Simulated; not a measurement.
# Gate voltage at the highest density: 1T-HfS2 monolayer

A layer charged from one gate needs a voltage that grows with the carrier density; the slope is e over the total capacitance.

How it was computed: unnamed code, plane waves with PAW datasets (the program's set soft_2), PBE-D3(BJ); isolated slab, charged sheet 4.5 Å from the outer atoms behind model barriers, atoms held, Fermi-Dirac smearing of 0.05 eV. The voltage is that of the gate against the layer's Fermi level, from the uncharged case, which has a gap of 1.21 eV.

```tsv
run	added electrons (10¹³ per cm²)	gate voltage (V)
run 1	−1.00	−1.23
run 2	−2.00	−1.94
run 3	−4.00	−3.34
run 4	−7.00	−5.42
run 5	−11.00	?
```

Q: Estimate the withheld value from the rows shown.

A least-squares line through the 4 rows shown has slope 0.6979 and intercept −0.5398; no row lies more than 0.01 V off it. The capacitance is 1.602/0.6979 = 2.30 µF/cm², against 1.97 µF/cm² for plates 4.5 Å apart in vacuum; it is the larger, as where the added charge has its centre outside the outer atoms (not examined here). The intercept is mostly the shift of the Fermi level from inside the gap to the band edge. At −11.00 it gives 0.6979 × (−11.00) + (−0.5398) = −8.22 V, beyond the rows fitted. Rounding and scatter of the rows alone allow about ±0.022 V there.

The run itself gives −8.15 V: a miss of +0.07 V, or 0.9 % of the value. The capacitance rises a little towards the highest density.

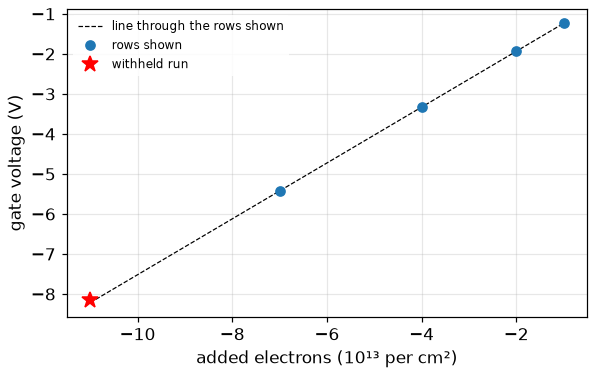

The fit and the withheld run.

**Limits.** The gates are model sheets, not atoms, and low densities sample few k-points. Spin-orbit coupling is left out, which changes the bands of elements this heavy.

Wall times in the study that this comes from, which may hold more runs than are used here (PBE-D3(BJ), HfS2, 3 atoms, cutoff 420 eV), all on 4 threads of Arm Neoverse V1, shared host:

| run | charge | k-mesh | wall time |
| --- | --- | --- | --- |
| cell relaxation | 0 | 12×12×1 | 25 s |
| SCF, bands and DOS | 0 | 36×36×1 | 56 s |
| SCF | +0.011335 | 36×36×1 | 70 s |
| SCF | +0.02267 | 36×36×1 | 63 s |
| SCF | +0.045339 | 36×36×1 | 62 s |
| SCF | +0.079343 | 36×36×1 | 62 s |
| SCF | +0.124683 | 36×36×1 | 60 s |
| SCF, bands and DOS | -0.02267 | 36×36×1 | 66 s |
| SCF, bands and DOS | -0.068009 | 36×36×1 | 72 s |
| relaxation of atoms | -0.068009 | 18×18×1 | 39 s |
| relaxation of atoms | -0.02267 | 18×18×1 | 32 s |

[Logs are printed without paths, hosts, clocks, repeated set-up lines and the standing remarks that a program may print on its own settings, such as how far it seeks lower states.]
